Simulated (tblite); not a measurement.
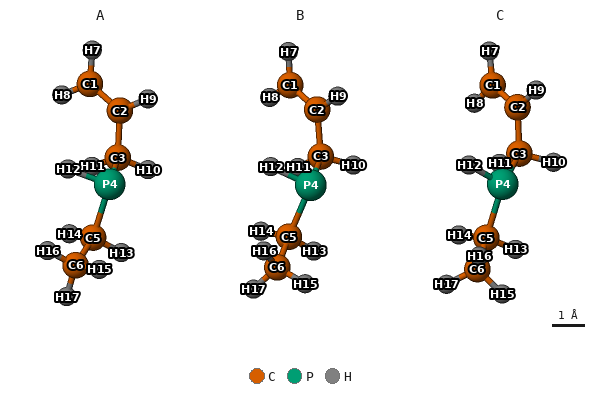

3 geometries from one relaxation of C5H11P, in shuffled order. The picture is a ball-and-stick view, seen from a free direction.

Computed with tblite 0.8.0, GFN2-xTB geometry optimisation, gas phase. 

> Order the frames from highest to lowest energy.

C, B, A. They are steps 0, 40, 119, at +96.9 kJ/mol, +9.35 kJ/mol relative to the last. The largest moves after the best rigid fit, 1.16 Å, are those of H15 and H16. Largest moves by element: H 1.16 Å, C 0.33 Å, P 0.22 Å. Among the contacts that change: C5–H13 1.130 → 1.095 Å, C3–H10 1.125 → 1.095 Å, C2–C3 1.459 → 1.489 Å, C3–P4 1.850 → 1.876 Å. Bond angles that change, for instance: C3–P4–H12 114.4° → 94.9°, C5–P4–H12 110.6° → 95.2°, C3–P4–C5 105.4° → 97.8°. Among other motions, groups turn about C5–C6 by about 55°, C3–P4 by about 20°. Over 119 geometry steps the energy falls by 96.9 kJ/mol. The run took 0.39 s on 1 thread of AMD EPYC 9R45 96-Core Processor (shared host).
